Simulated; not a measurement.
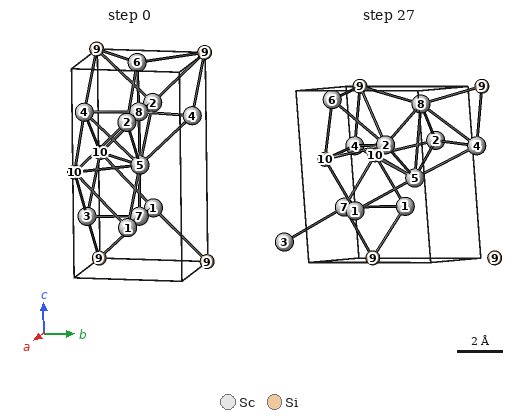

The structure of a crystal of Sc4Si (a generated structure, set up in P1) (coarse preliminary run) before (left) and after (right) a relaxation, at one scale.

Style: ball-and-stick. Shown: the cell of the calculation, slightly off an axis.

Theory: DFT PBE, scalar-relativistic, plane waves, PAW. Set-up: plane-wave cutoff 420 eV; k-point mesh 4 × 4 × 2; occupations gaussian; smearing width 0.2 eV; no spin polarisation; cell and atoms relaxed; force threshold 0.025 eV/Å; at most 60 steps.

> What changed between the two?

The run was cut off at its time limit before the relaxation converged, so the last structure is only a point on the way. The atom that moves furthest relative to the cell is Sc6 (2.58 Å roughly along [1 −1 0]). By element the largest moves are Sc 2.58 Å, Si 1.55 Å. The drawn cell changes as follows: a 4.864 → 5.431 Å (+11.7 %), b 5.004 → 5.513 Å (+10.2 %), c 9.728 → 8.508 Å (−12.5 %), α 89.4° → 93.1°, β 87.1° → 68.7°, γ 90.9° → 112.7°; the volume changes by −7.8 %. Some distances before and after: Sc3–Sc8 7.114 → 3.141 Å, Sc2–Sc7 7.158 → 3.369 Å, Sc6–Si9 3.510 → 7.131 Å, Sc3–Si9 6.167 → 2.964 Å. New bonds form: Sc3–Sc8 (5.48 → 3.19 Å), Sc3–Sc8 (7.11 → 3.14 Å), Sc3–Si9 (6.17 → 2.96 Å), Sc4–Sc6 (5.92 → 3.21 Å). Bonds break: Sc3–Sc7 (2.61 → 3.56 Å), Sc4–Sc8 (2.52 → 3.59 Å), Sc5–Sc7 (2.40 → 4.00 Å), Sc6–Sc8 (2.31 → 4.70 Å). Among the angles between lasting bonds that change: Sc3–Si9–Sc4 178.6° → 91.5°, Si9–Sc4–Si10 177.3° → 92.8°, Sc2–Sc8–Sc2 177.4° → 111.5°. The space group stays P1 (No. 1). The energy falls by 12.453 eV per cell of the calculation in 27 geometry steps. Largest force component: 1 eV/Å at the start, 0.21 eV/Å at the end. The pressure goes from 1.77 to −0.07 GPa.

The PBE cell relaxation behind this (10 atoms in its input) was stopped at its time limit after 5.4 min of wall time on one thread of Intel Xeon 6975P-C (Granite Rapids), with a peak memory of 0.63 GiB. Command: `dft run input.yaml --threads 1 --pin off --max-ram 2048MiB --backend cpu --events-out ev --progress --plain --runs-dir out`. The host was shared with other jobs. The program was a development build.
